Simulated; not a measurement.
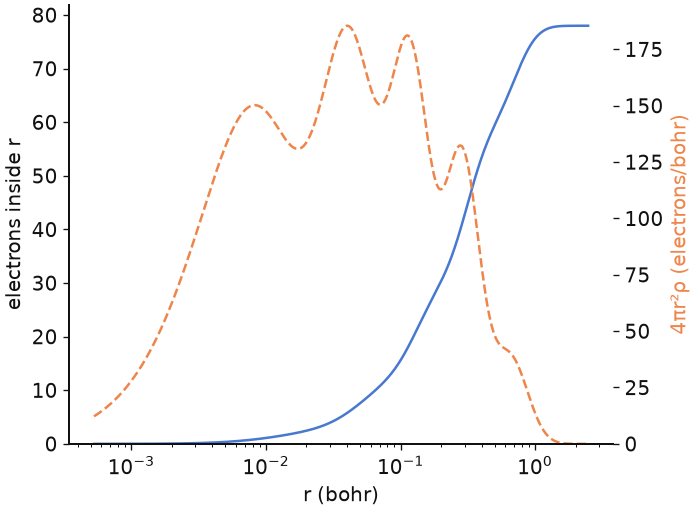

System: the Am¹⁷⁺ ion, configuration [Xe] 4f14 5d10. The calculation used the in-house radial solver at this level: Dirac Kohn-Sham, PBE, spin-unpolarised, spherical densities, point nucleus.

```
Z 95
configuration [Xe] 4f14 5d10
relativity Dirac
functional pbe,pbe
spin unpolarised
j_filling average
nucleus point
c 137.035999084
```

The plot shows the number of electrons inside radius r (solid) and the radial density 4πr²ρ (dashed).

Q: What does the plot show?

Answer: The count levels off at 78 electrons. Half of them lie within 0.271 bohr, 90 % within 0.764 bohr and 99 % within 1.18 bohr. The radial density has minima at 0.0172, 0.0709 and 0.199 bohr, where the count stands at 2.1, 10.9 and 30.2; these part the shells that the density resolves.

The run behind this took 0.18 s of wall time on one thread (processor not recorded).
